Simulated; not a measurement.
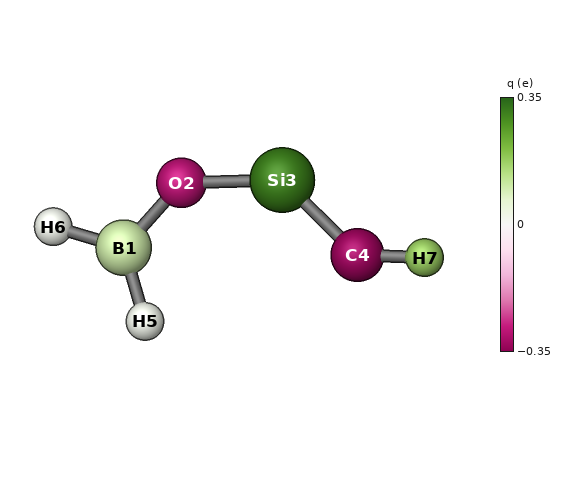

Atoms are coloured by their Mulliken charges. Computed geometry: PBE0-D4/def2-TZVP optimisation. No frequency run is at hand to confirm it as a minimum. Method: RKS PBE0-D4/def2-TZVP.

Which atom carries the highest charge (most positive or least negative)?

Answer. Si3 (0.31 e).

And the lowest?

Answer. C4 (−0.33 e).

List the Mulliken charges.

| atom | value (e) |
| --- | --- |
| B1 | 0.10 |
| O2 | −0.29 |
| Si3 | 0.31 |
| C4 | −0.33 |
| H5 | 0.02 |
| H6 | 0.02 |
| H7 | 0.17 |

Mulliken values depend strongly on the basis set and can even reverse the polarity of a bond.

Time and hardware: the PBE0-D4/def2-TZVP relaxation behind this (7 atoms in its input) needed 44 s on 2 threads of Arm Neoverse V1. The host was shared, so the time is rough. The program was a development build.
